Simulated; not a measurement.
# S on Ti(0001): change of the work function, part 2 of 5

How does S on the hcp site change the work function of Ti(0001) as the layer fills?

Plane-wave DFT, PBE, built-in PAW (the session's first sound run).

So far: Set-up; The clean slab.

## 2. The clean slab (continued)

Running mean over 2.342 Å of the planar mean; the ramp of the sawtooth is left out. Electron's electrostatic potential energy less the Fermi level against z:

```
z (Å)  electron's electrostatic potential energy less the Fermi level (eV)
    4                                                                 4.42
    5                                                                 4.40
    6                                                                 4.24
    7                                                                 2.89
    8                                                                -3.13
    9                                                                -6.74
   10                                                                -6.59
   11                                                                -6.58
   12                                                                -6.38
   13                                                                -6.32
   14                                                                -6.94
   15                                                                -7.68
   16                                                                -6.81
   17                                                                -2.61
   18                                                                 3.07
   19                                                                 4.22
   20                                                                 4.36
   21                                                                 4.37
```

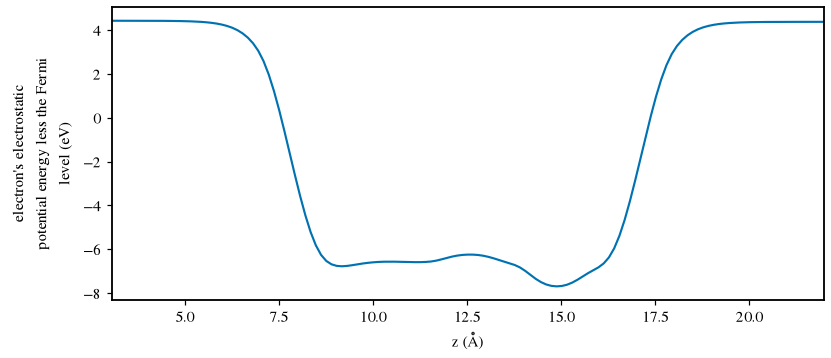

Electron's electrostatic potential energy less the Fermi level against z.

The relaxation took 3 steps and lowered the energy by 0.056 eV; the largest force on the free atoms ends at 0.012 eV/Å.

The work function of the upper face is 4.37 eV.

## 3. Adsorbate added, k-mesh 4×4×1, coverage 0.111 ML

System of this step: S/Ti(0001). The cell holds 37 atoms: 36 Ti and 1 S. Its edges and angles: a = 8.850 Å, b = 8.850 Å, c = 27.122 Å, α = 90.0°, β = 90.0°, γ = 60.0°. Vacuum lies along c.

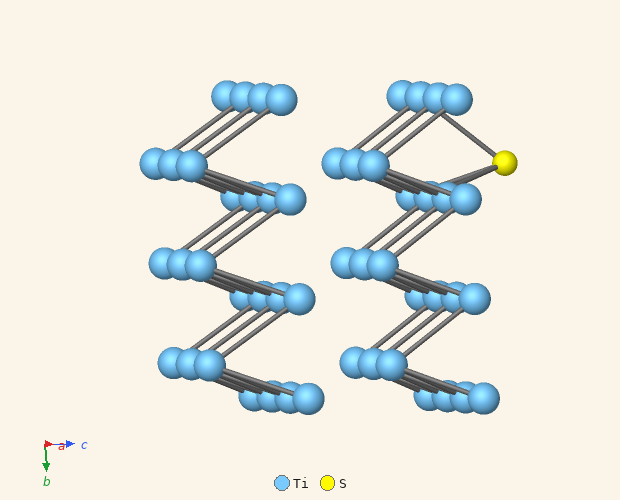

The cell of this step (titanium blue, sulfur yellow). Bonds to atoms that aren't drawn are left out. Some periodic images of atoms are drawn too.

The clean slab as it ended is repeated in the plane and the adsorbate is set on one face; the cell's size fixes the coverage, and the k-mesh shrinks with it to keep the sampling density about even. Adsorbate and upper layers relax, since the dipole depends on the height.

input.yaml reads:

```yaml
crystal:
  lattice:
    - [8.8500000001, 0.0, 0.0]
    - [4.425, 7.6643248235, 0.0]
    - [0.0, 0.0, 27.121613407]
  atoms:
    - { symbol: Ti, position: [0.2222222222, 0.2222222222, 0.3318386655] }
    - { symbol: Ti, position: [0.0, 0.0, 0.4182015217] }
    - { symbol: Ti, position: [0.2222222222, 0.2222222222, 0.5070717441] }
    - { symbol: Ti, position: [0.0, 0.0, 0.5870328745] }
    - { symbol: Ti, position: [0.2222222222, 0.5555555556, 0.3318386655] }
    - { symbol: Ti, position: [0.0, 0.3333333333, 0.4182015217] }
    - { symbol: Ti, position: [0.2222222222, 0.5555555556, 0.5070717441] }
    - { symbol: Ti, position: [0.0, 0.3333333333, 0.5870328745] }
    - { symbol: Ti, position: [0.2222222222, 0.8888888889, 0.3318386655] }
    - { symbol: Ti, position: [0.0, 0.6666666667, 0.4182015217] }
    - { symbol: Ti, position: [0.2222222222, 0.8888888889, 0.5070717441] }
    - { symbol: Ti, position: [0.0, 0.6666666667, 0.5870328745] }
    - { symbol: Ti, position: [0.5555555556, 0.2222222222, 0.3318386655] }
    - { symbol: Ti, position: [0.3333333333, 0.0, 0.4182015217] }
    - { symbol: Ti, position: [0.5555555556, 0.2222222222, 0.5070717441] }
    - { symbol: Ti, position: [0.3333333333, 0.0, 0.5870328745] }
    - { symbol: Ti, position: [0.5555555556, 0.5555555556, 0.3318386655] }
    - { symbol: Ti, position: [0.3333333333, 0.3333333333, 0.4182015217] }
    - { symbol: Ti, position: [0.5555555556, 0.5555555556, 0.5070717441] }
    - { symbol: Ti, position: [0.3333333333, 0.3333333333, 0.5870328745] }
    - { symbol: Ti, position: [0.5555555556, 0.8888888889, 0.3318386655] }
    - { symbol: Ti, position: [0.3333333333, 0.6666666667, 0.4182015217] }
    - { symbol: Ti, position: [0.5555555556, 0.8888888889, 0.5070717441] }
    - { symbol: Ti, position: [0.3333333333, 0.6666666667, 0.5870328745] }
    - { symbol: Ti, position: [0.8888888889, 0.2222222222, 0.3318386655] }
    - { symbol: Ti, position: [0.6666666667, 0.0, 0.4182015217] }
    - { symbol: Ti, position: [0.8888888889, 0.2222222222, 0.5070717441] }
    - { symbol: Ti, position: [0.6666666667, 0.0, 0.5870328745] }
    - { symbol: Ti, position: [0.8888888889, 0.5555555556, 0.3318386655] }
    - { symbol: Ti, position: [0.6666666667, 0.3333333333, 0.4182015217] }
    - { symbol: Ti, position: [0.8888888889, 0.5555555556, 0.5070717441] }
    - { symbol: Ti, position: [0.6666666667, 0.3333333333, 0.5870328745] }
    - { symbol: Ti, position: [0.8888888889, 0.8888888889, 0.3318386655] }
    - { symbol: Ti, position: [0.6666666667, 0.6666666667, 0.4182015217] }
    - { symbol: Ti, position: [0.8888888889, 0.8888888889, 0.5070717441] }
    - { symbol: Ti, position: [0.6666666667, 0.6666666667, 0.5870328745] }
    - { symbol: S, position: [0.2222222222, 0.2222222222, 0.6681613345] }
kpoints:
  mp_grid: { grid: [4, 4, 1] }
hamiltonian:
  xc: pbe
scf:
  occupations: { method: fermi_dirac, width: 0.1 }
  convergence: { dr2_threshold: 1.0e-08 }
efield:
  axis: 3
  dipole_correction: true
  ramp_position: 0.97
  ramp_width: 0.06
relax:
  f_tol: 0.02
  max_steps: 60
  constraints:
    - { sites: [0, 1, 4, 5, 8, 9, 12, 13, 16, 17, 20, 21, 24, 25, 28, 29, 32, 33] }
output:
  bader: true
  write_potential: true
  write_density: true
  volumetric_format: npy
```

Command:

```sh
$ dft run input.yaml --threads 4 --pin off --max-ram 12288MiB --backend cpu --events-out ev --progress --plain --runs-dir out
```

Numbers of over 12 decimals in the logs are rounded to 6 here.

Output:

```text
[...]
Crystal: 37 atoms, lattice volume = 1839.639 Å³
Basis set: ecut = 420 eV, 35917 PW (Γ), exchange–correlation on 120×120×384 points (8 copies of the dense FFT grid, shifted against one another)
Bands: 263, of which v1, the nominal top of the filled ones, is band 219 counted from 1 (218 counted from 0)
Symmetry: 6 space group operations
[...]
k-points: 4 of 16 (time reversal used)
[...]
SCF iter   1: F=—  HF=-90876.377308 eV  |F-HF|=—  |Δ(HF+E_count)|=         —  Δρ=5.42e-3  dr2=2.27e0  ethr=1.77e-3  p=-0.183 e·Å  D=-1.80e-2 V/Å  ΔV_dip=0.49 eV  dr2_dipole=3.70e-2  V_vac-E_F(+/−)=4.56/4.07 eV  ⟨swp⟩=9.8  Hψ=5191  notcnv=0
[...]
SCF iter  10: F=-90876.303204 eV  HF=-90876.303204 eV  |F-HF|=1.49e-8  |Δ(HF+E_count)|=   1.44e-7  Δρ=4.82e-7  dr2=9.31e-9  ethr=2.28e-12  p=-0.161 e·Å  D=-1.59e-2 V/Å  ΔV_dip=0.43 eV  dr2_dipole=2.18e-10  V_vac-E_F(+/−)=4.85/4.42 eV  ⟨swp⟩=20.8  Hψ=10981  notcnv=0
SCF 1 converged in 10 iterations: F = -90876.303204 eV  dr2 = 9.31e-9
[...]
relax step   1: F+E_penalty+E_count = -90876.30320376 eV  Δ(F+E_penalty+E_count) = +0.000e0 eV  max|allowed force component| = 3.216e0 eV/Å  Δτ_max = 0.0000 Å  (10 SCF iters, accepted)
[...]
SCF iter  10: F=-90877.086545 eV  HF=-90877.086545 eV  |F-HF|=5.75e-9  |Δ(HF+E_count)|=   3.05e-8  Δρ=2.59e-7  dr2=1.81e-9  ethr=2.28e-12  p=-0.084 e·Å  D=-8.29e-3 V/Å  ΔV_dip=0.22 eV  dr2_dipole=5.10e-11  V_vac-E_F(+/−)=4.64/4.42 eV  ⟨swp⟩=14.2  Hψ=8811  notcnv=0
SCF 2 converged in 10 iterations: F = -90877.086545 eV  dr2 = 1.81e-9
relax step   2: F+E_penalty+E_count = -90877.08654493 eV  Δ(F+E_penalty+E_count) = -7.833e-1 eV  max|allowed force component| = 1.957e0 eV/Å  Δτ_max = 0.1949 Å  (10 SCF iters, accepted)
SCF iter   1: F=—  HF=-90877.385569 eV  |F-HF|=—  |Δ(HF+E_count)|=         —  Δρ=3.65e-3  dr2=7.96e-1  ethr=1.46e-3  p=-0.084 e·Å  D=-8.29e-3 V/Å  ΔV_dip=0.22 eV  dr2_dipole=1.71e-2  V_vac-E_F(+/−)=4.65/4.42 eV  ⟨swp⟩=3.8  Hψ=1830  notcnv=0
[...]
SCF iter  10: F=-90877.308026 eV  HF=-90877.308026 eV  |F-HF|=8.86e-9  |Δ(HF+E_count)|=   3.86e-8  Δρ=3.02e-7  dr2=3.68e-9  ethr=2.28e-12  p=-0.020 e·Å  D=-1.95e-3 V/Å  ΔV_dip=0.05 eV  dr2_dipole=1.61e-10  V_vac-E_F(+/−)=4.47/4.42 eV  ⟨swp⟩=17.0  Hψ=11512  notcnv=0
SCF 3 converged in 10 iterations: F = -90877.308026 eV  dr2 = 3.68e-9
relax step   3: F+E_penalty+E_count = -90877.30802615 eV  Δ(F+E_penalty+E_count) = -2.215e-1 eV  max|allowed force component| = 4.979e-1 eV/Å  Δτ_max = 0.1949 Å  (10 SCF iters, accepted)
[...]
relax step   4: F+E_penalty+E_count = -90877.33291411 eV  Δ(F+E_penalty+E_count) = -2.489e-2 eV  max|allowed force component| = 4.901e-2 eV/Å  Δτ_max = 0.0430 Å  (10 SCF iters, accepted)
[...]
relax step   5: F+E_penalty+E_count = -90877.33509215 eV  Δ(F+E_penalty+E_count) = -2.178e-3 eV  max|allowed force component| = 3.108e-2 eV/Å  Δτ_max = 0.0208 Å  (9 SCF iters, accepted)
SCF iter   1: F=—  HF=-90877.334177 eV  |F-HF|=—  |Δ(HF+E_count)|=         —  Δρ=2.85e-4  dr2=7.63e-3  ethr=8.12e-5  p=-0.033 e·Å  D=-3.25e-3 V/Å  ΔV_dip=0.09 eV  dr2_dipole=1.82e-4  V_vac-E_F(+/−)=4.51/4.42 eV  ⟨swp⟩=1.0  Hψ=1244  notcnv=0
[...]
SCF iter   7: F=-90877.335286 eV  HF=-90877.335286 eV  |F-HF|=2.44e-8  |Δ(HF+E_count)|=   9.05e-8  Δρ=4.27e-7  dr2=6.13e-9  ethr=2.28e-12  p=-0.032 e·Å  D=-3.13e-3 V/Å  ΔV_dip=0.08 eV  dr2_dipole=4.20e-10  V_vac-E_F(+/−)=4.50/4.42 eV  ⟨swp⟩=10.8  Hψ=8516  notcnv=0
SCF 6 converged in 7 iterations: F = -90877.335286 eV  dr2 = 6.13e-9
relax step   6: F+E_penalty+E_count = -90877.33528567 eV  Δ(F+E_penalty+E_count) = -1.935e-4 eV  max|allowed force component| = 5.466e-3 eV/Å  Δτ_max = 0.0065 Å  (7 SCF iters, accepted)
NSCF: frozen V_eff on 4 k-points
[...]
WARN: The output density's exchange-correlation potential varies sharply where the density is thin. Do not read a vacuum level from v_tot or v_xc, or from such a field of the output density. On a cell that repeats whose density bears no net charge and no dipole along the vacuum's axis use v_es (v_loc + v_h of the components); under efield.dipole_correction with no amplitude use v_es + v_field, which holds any externa [...]
SCF converged after 7 iterations
Free energy (F): -90877.335286 eV
[...]
Internal energy: -90875.096943 eV  (E = F + TS)
E sigma→0 (E₀):  -90876.216114 eV
Entropy (-TS):   -2.238342 eV (-60.496 meV/atom)
Fermi energy:    1.845655 eV
Dipole field:    D = -0.003142 V/Å  (p = -0.031941 e·Å, saw-weighted, corrected)
Work function:   Φ+ = 4.5029 eV   Φ− = 4.4177 eV
[...]
--- Forces (eV/Å), atoms counted from 1 ---
  atom   1  Ti    -0.00000000    -0.00000000     0.59601144
  atom   2  Ti     0.05295395     0.03057298    -0.68691493
  atom   3  Ti    -0.00000000     0.00000000     0.00437014
  atom   4  Ti     0.00151721     0.00087596     0.00048170
  atom   5  Ti     0.00199765     0.00582269     0.59672666
  atom   6  Ti     0.00224795    -0.00129786    -0.49669933
  atom   7  Ti    -0.00014865    -0.00092591     0.00054063
  atom   8  Ti     0.00098967    -0.00057139    -0.00546570
  atom   9  Ti    -0.00404377    -0.00464137     0.59672666
  atom  10  Ti     0.00000000    -0.06114595    -0.68691493
  atom  11  Ti     0.00072754     0.00059170     0.00054063
  atom  12  Ti     0.00000000    -0.00175193     0.00048170
  atom  13  Ti     0.00604143    -0.00118133     0.59672666
  atom  14  Ti    -0.00000000     0.00259571    -0.49669933
  atom  15  Ti    -0.00087619     0.00033422     0.00054063
  atom  16  Ti    -0.00000000     0.00114277    -0.00546570
  atom  17  Ti    -0.00000000     0.00000000     0.61303619
  atom  18  Ti    -0.00224795    -0.00129786    -0.49669933
  atom  19  Ti    -0.00000000     0.00000000    -0.00476312
  atom  20  Ti    -0.00098967    -0.00057139    -0.00546570
  atom  21  Ti     0.00404377    -0.00464137     0.59672666
  atom  22  Ti    -0.03306575     0.01909052    -0.59811103
  atom  23  Ti    -0.00072754     0.00059170     0.00054063
  atom  24  Ti    -0.00180440     0.00104177     0.00198599
  atom  25  Ti    -0.00604143    -0.00118133     0.59672666
  atom  26  Ti    -0.05295395     0.03057298    -0.68691493
  atom  27  Ti     0.00087619     0.00033422     0.00054063
  atom  28  Ti    -0.00151721     0.00087596     0.00048170
  atom  29  Ti    -0.00199765     0.00582269     0.59672666
  atom  30  Ti     0.00000000    -0.03818103    -0.59811103
  atom  31  Ti     0.00014865    -0.00092591     0.00054063
  atom  32  Ti     0.00000000    -0.00208354     0.00198599
  atom  33  Ti    -0.00000000    -0.00000000     0.55785504
  atom  34  Ti     0.03306575     0.01909052    -0.59811103
  atom  35  Ti    -0.00000000     0.00000000    -0.00122885
  atom  36  Ti     0.00180440     0.00104177     0.00198599
  atom  37  S      0.00000000    -0.00000000     0.00534822
  max |Σ_I F_I| component: 6.28e-5 eV/Å
--- Band table (eV) ---
  k-point 0: bands = [... 215 lower, 1.8335, 1.8570, 1.8570, 1.8780, 1.9055, 1.9181, 1.9181, 1.9408, ... 40 higher]
  k-point 1: bands = [... 215 lower, 1.7637, 1.7845, 1.7927, 1.8430, 1.8790, 1.8869, 1.8892, 1.9486, ... 40 higher]
  k-point 2: bands = [... 215 lower, 1.7563, 1.7911, 1.8254, 1.8324, 1.8670, 1.8729, 1.9505, 1.9903, ... 40 higher]
  k-point 3: bands = [... 215 lower, 1.7090, 1.7725, 1.7879, 1.8510, 1.8669, 1.8794, 1.9148, 1.9615, ... 40 higher]
--- Relaxed structure (6 steps of the walk, 6 accepted, 0 SCFs on fresh bases) ---
  F+E_penalty+E_count = -90877.33528567 eV   max|allowed force component| = 5.466e-3 eV/Å
  atoms:
    - { symbol: Ti, position: [0.222222, 0.222222, 0.3318386655] }
    - { symbol: Ti, position: [-1.111112578321126e-11, -1.1111125783211261e-11, 0.418202] }
    - { symbol: Ti, position: [0.222222, 0.222222, 0.508097] }
    - { symbol: Ti, position: [-0.00250386, -0.00250386, 0.584959] }
    - { symbol: Ti, position: [0.222222, 0.555556, 0.3318386655] }
    - { symbol: Ti, position: [2.2222196305321518e-11, 0.333333, 0.418202] }
    - { symbol: Ti, position: [0.223382, 0.554375, 0.506907] }
    - { symbol: Ti, position: [-0.00031582, 0.333491, 0.590709] }
    - { symbol: Ti, position: [0.222222, 0.888889, 0.3318386655] }
    - { symbol: Ti, position: [-1.1111112030448567e-11, 0.666667, 0.418202] }
    - { symbol: Ti, position: [0.223382, 0.888910, 0.506907] }
    - { symbol: Ti, position: [-0.00250386, 0.671674, 0.584959] }
    - { symbol: Ti, position: [0.555556, 0.222222, 0.3318386655] }
    - { symbol: Ti, position: [0.333333, 2.2222210308134437e-11, 0.418202] }
    - { symbol: Ti, position: [0.554375, 0.223382, 0.506907] }
    - { symbol: Ti, position: [0.333491, -0.00031582, 0.590709] }
    - { symbol: Ti, position: [0.555556, 0.555556, 0.3318386655] }
    - { symbol: Ti, position: [0.333333, 0.333333, 0.418202] }
    - { symbol: Ti, position: [0.555556, 0.555556, 0.506011] }
    - { symbol: Ti, position: [0.333491, 0.333491, 0.590709] }
    - { symbol: Ti, position: [0.555556, 0.888889, 0.3318386655] }
    - { symbol: Ti, position: [0.333333, 0.666667, 0.418202] }
    - { symbol: Ti, position: [0.554375, 0.888910, 0.506907] }
    - { symbol: Ti, position: [0.337838, 0.664414, 0.586807] }
    - { symbol: Ti, position: [0.888889, 0.222222, 0.3318386655] }
    - { symbol: Ti, position: [0.666667, -1.1111125783211258e-11, 0.418202] }
    - { symbol: Ti, position: [0.888910, 0.223382, 0.506907] }
    - { symbol: Ti, position: [0.671674, -0.00250386, 0.584959] }
    - { symbol: Ti, position: [0.888889, 0.555556, 0.3318386655] }
    - { symbol: Ti, position: [0.666667, 0.333333, 0.418202] }
    - { symbol: Ti, position: [0.888910, 0.554375, 0.506907] }
    - { symbol: Ti, position: [0.664414, 0.337838, 0.586807] }
    - { symbol: Ti, position: [0.888889, 0.888889, 0.3318386655] }
    - { symbol: Ti, position: [0.666667, 0.666667, 0.418202] }
    - { symbol: Ti, position: [0.888889, 0.888889, 0.504078] }
    - { symbol: Ti, position: [0.664414, 0.664414, 0.586807] }
    - { symbol: S, position: [0.222222, 0.222222, 0.653623] }
--- Bader charges: 37 sites ---
  site symbol  charge [e]  shift [e]
     0     Ti     -0.0580     0.0000
     1     Ti      0.0603     0.0000
     2     Ti     -0.0744     0.0000
     3     Ti     -0.1538     0.0000
     4     Ti     -0.0546     0.0000
     5     Ti      0.0248     0.0000
     6     Ti      0.1383     0.0000
     7     Ti      0.3583     0.0002
     8     Ti     -0.0546     0.0000
     9     Ti      0.0604     0.0000
    10     Ti      0.1383     0.0000
    11     Ti     -0.1538     0.0000
    12     Ti     -0.0546     0.0000
    13     Ti      0.0248     0.0000
    14     Ti      0.1383     0.0000
    15     Ti      0.3582     0.0002
    16     Ti     -0.0551     0.0000
    17     Ti      0.0227     0.0000
    18     Ti      0.1196     0.0000
    19     Ti      0.3583     0.0002
    20     Ti     -0.0546     0.0000
    21     Ti      0.0630     0.0000
    22     Ti      0.1383     0.0000
    23     Ti     -0.1429     0.0000
    24     Ti     -0.0546     0.0000
    25     Ti      0.0604     0.0000
    26     Ti      0.1383     0.0000
    27     Ti     -0.1538     0.0000
    28     Ti     -0.0546     0.0000
    29     Ti      0.0631     0.0000
    30     Ti      0.1383     0.0000
    31     Ti     -0.1429     0.0000
    32     Ti     -0.0568     0.0000
    33     Ti      0.0627     0.0000
    34     Ti      0.1560     0.0000
    35     Ti     -0.1430     0.0000
    36      S     -1.1603     0.0005
  estimated error of the sums over rays = 6.2e-4 e
```

It took 15 min on 4 threads of Arm Neoverse V1, shared host; peak memory 7.9 GiB.

The steps of the relaxation:

```
step  energy less that of the first step (eV)  largest force component (eV/Å)
   1                                   0.0000                          3.2156
   2                                  -0.7833                          1.9571
   3                                  -1.0048                          0.4979
   4                                  -1.0297                          0.0490
   5                                  -1.0319                          0.0311
   6                                  -1.0321                          0.0055
```

The run keeps the 6 symmetry operations that it works with, so distortions that break them were not tested.

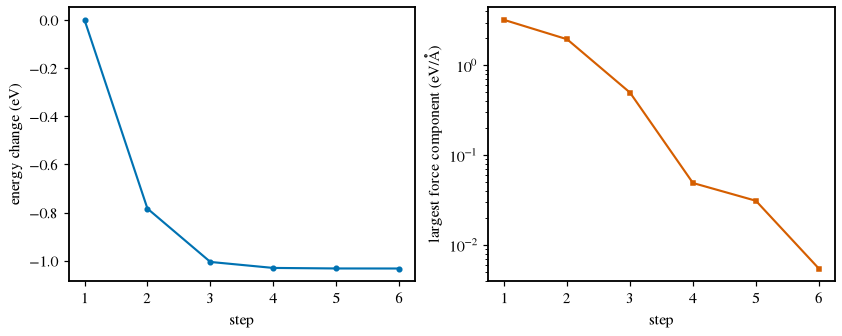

Energy and largest force along the relaxation.

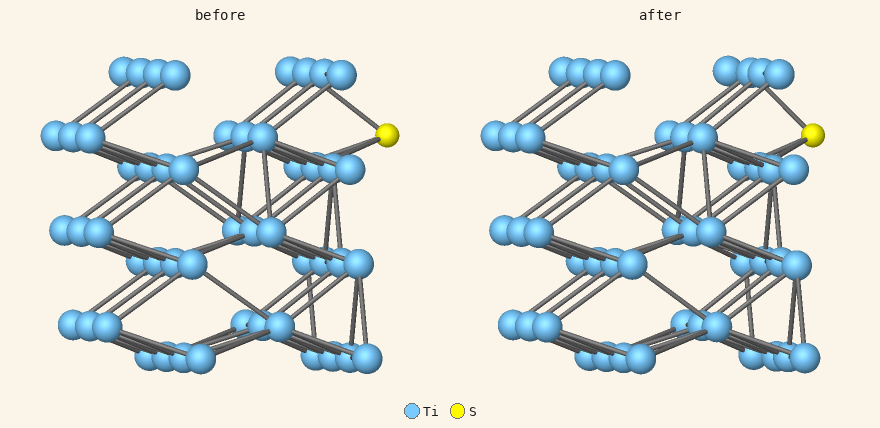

The structure before and after the relaxation, drawn at the same scale. Bonds to atoms that aren't drawn are left out.

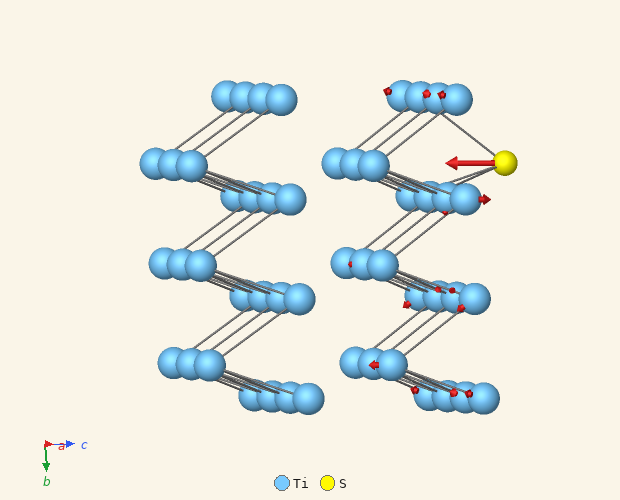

Displacements in the relaxation, exaggerated; the longest in the cell stands for 0.39 Å. Bonds to atoms that aren't drawn are left out. Some periodic images of atoms are drawn too.

The atoms that moved most (Å):

```
atom      dx      dy      dz  length
 S37   0.000   0.000  -0.394   0.394
Ti20   0.002   0.001   0.100   0.100
Ti16   0.000  -0.002   0.100   0.100
 Ti8  -0.002   0.001   0.100   0.100
Ti35   0.000   0.000  -0.081   0.081
Ti28   0.033  -0.019  -0.056   0.068
 Ti4  -0.033  -0.019  -0.056   0.068
Ti12   0.000   0.038  -0.056   0.068
```

The relaxed structure:

```xyz
37
Lattice="8.8500 0.0000 0.0000 4.4250 7.6643 0.0000 0.0000 0.0000 27.1216" Properties=species:S:1:pos:R:3
Ti    2.9500    1.7032    9.0000
Ti    0.0000    0.0000   11.3423
Ti    2.9500    1.7032   13.7804
Ti   -0.0332   -0.0192   15.8650
Ti    4.4250    4.2580    9.0000
Ti    1.4750    2.5548   11.3423
Ti    4.4300    4.2489   13.7481
Ti    1.4729    2.5560   16.0210
Ti    5.9000    6.8127    9.0000
Ti    2.9500    5.1095   11.3423
Ti    5.9104    6.8129   13.7481
Ti    2.9500    5.1479   15.8650
Ti    5.9000    1.7032    9.0000
Ti    2.9500    0.0000   11.3423
Ti    5.8947    1.7121   13.7481
Ti    2.9500   -0.0024   16.0210
Ti    7.3750    4.2580    9.0000
Ti    4.4250    2.5548   11.3423
Ti    7.3750    4.2580   13.7238
Ti    4.4271    2.5560   16.0210
Ti    8.8500    6.8127    9.0000
Ti    5.9000    5.1095   11.3423
Ti    8.8396    6.8129   13.7481
Ti    5.9299    5.0923   15.9152
Ti    8.8500    1.7032    9.0000
Ti    5.9000    0.0000   11.3423
Ti    8.8553    1.7121   13.7481
Ti    5.9332   -0.0192   15.8650
Ti   10.3250    4.2580    9.0000
Ti    7.3750    2.5548   11.3423
Ti   10.3200    4.2489   13.7481
Ti    7.3750    2.5893   15.9152
Ti   11.8000    6.8127    9.0000
Ti    8.8500    5.1095   11.3423
Ti   11.8000    6.8127   13.6714
Ti    8.8201    5.0923   15.9152
S     2.9500    1.7032   17.7273
```

This step gave:

- energy at zero smearing: -90876.2161 eV
- work function, upper face: 4.503 eV
- work function, lower face: 4.418 eV
- dipole along the normal: -0.03194 e·Å
- step between the vacuum levels: 0.08522 eV

Running mean over 2.342 Å of the planar mean; the ramp of the sawtooth is left out. Electron's electrostatic potential energy less the Fermi level against z:

```
z (Å)  electron's electrostatic potential energy less the Fermi level (eV)
    4                                                                 4.42
    6                                                                 4.23
    8                                                                -3.13
   10                                                                -6.59
   12                                                                -6.43
   14                                                                -6.90
   16                                                                -6.88
   18                                                                 2.25
   20                                                                 4.46
   22                                                                 4.50
   24                                                                 4.50
```

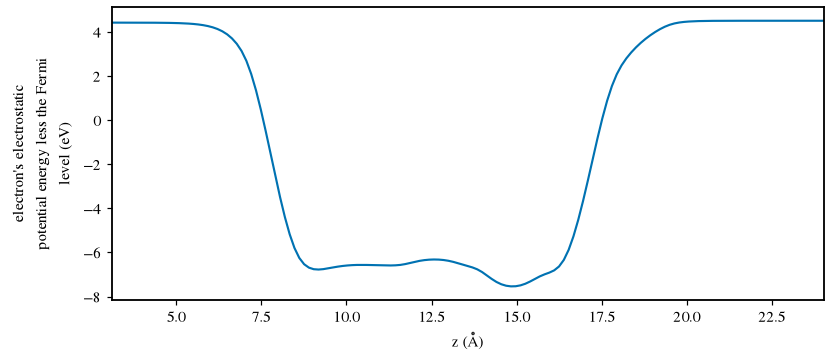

Electron's electrostatic potential energy less the Fermi level, plotted against z.

The relaxation took 6 steps and lowered the energy by 1.0 eV; the largest force on the free atoms ends at 0.0055 eV/Å.

The covered face has 4.50 eV, +0.13 eV against the clean one; the bare back face has moved by -0.01 eV, a measure of how thin the slab is.

(Continued in part 3 of 5.)

[Logs are printed without paths, hosts, clocks, repeated set-up lines and the standing remarks that a program may print on its own settings, such as how far it seeks lower states.]

[Hosts, paths, dates, database ids (printed as entryN), source tags and the programs' standing remarks are cut or masked in the printed files.]

[Maps of the electrostatic potential energy from the program leave out the sawtooth potential of an applied field or a dipole correction, so their vacuum need not be flat; planar profiles and work functions include it.]
